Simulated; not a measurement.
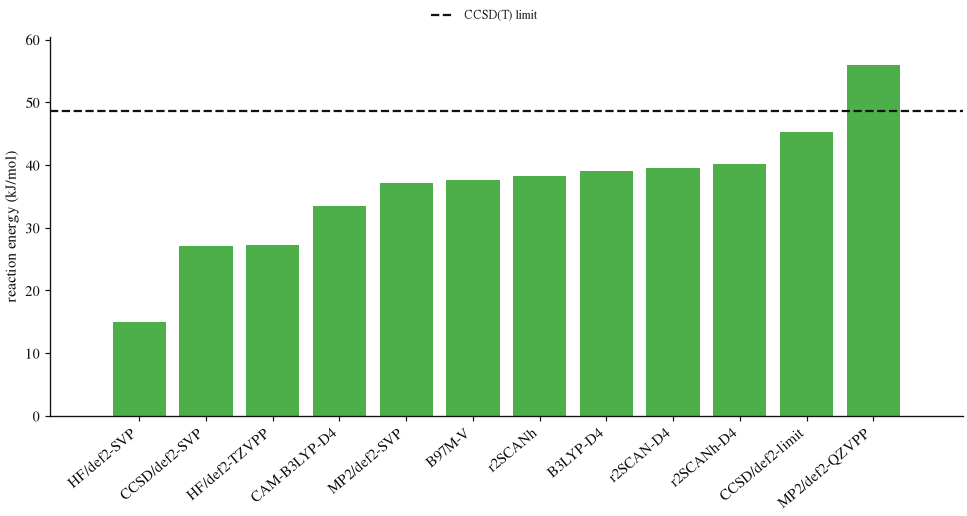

Electronic reaction energy of CH₇BOSSi (OBCS[SiH3]) + H₂O (O) → CH₅BO₂ (OBCO) + SiH₄S ([SiH3]S) (SMILES in brackets) at several levels (functionals in def2-TZVPP unless a basis is named), isolated molecules at PBE0-D4 triple-zeta geometries, minima by their frequencies, no zero-point or thermal terms. The line is frozen-core CCSD(T) at the basis limit (MP2 extrapolated from triple and quadruple zeta, plus CCSD(T) less MP2 in a smaller set). No dispersion term is added to r2SCANh. The distance of HF/def2-SVP, CCSD/def2-SVP, MP2/def2-SVP and MP2/def2-QZVPP to the limit includes basis error. The limit lies 5.0 kJ/mol from CCSD(T)/def2-TZVPP, so the line itself is uncertain by a part of that.

**What do zero-point energy and temperature add?**

Zero-point change −0.1 kJ/mol; at 298.15 K and 1 bar the CCSD(T) limit plus thermal terms gives an enthalpy of reaction of 44.7 and a free energy of 44.5 kJ/mol (harmonic PBE0-D4 modes, ideal gas).

**Give the values.**

| level | kJ/mol | less CCSD(T) limit |
| --- | --- | --- |
| HF/def2-SVP | 15.0 | −33.5 |
| CCSD/def2-SVP | 27.2 | −21.4 |
| HF/def2-TZVPP | 27.3 | −21.2 |
| CAM-B3LYP-D4 | 33.5 | −15.1 |
| MP2/def2-SVP | 37.2 | −11.3 |
| B97M-V | 37.6 | −11.0 |
| r2SCANh | 38.3 | −10.3 |
| B3LYP-D4 | 39.0 | −9.5 |
| r2SCAN-D4 | 39.5 | −9.1 |
| r2SCANh-D4 | 40.1 | −8.5 |
| CCSD/def2-limit | 45.3 | −3.2 |
| MP2/def2-QZVPP | 56.0 | 7.4 |
| CCSD(T) limit | 48.6 | 0.0 |

Known limits of this run: one conformer of each flexible molecule.
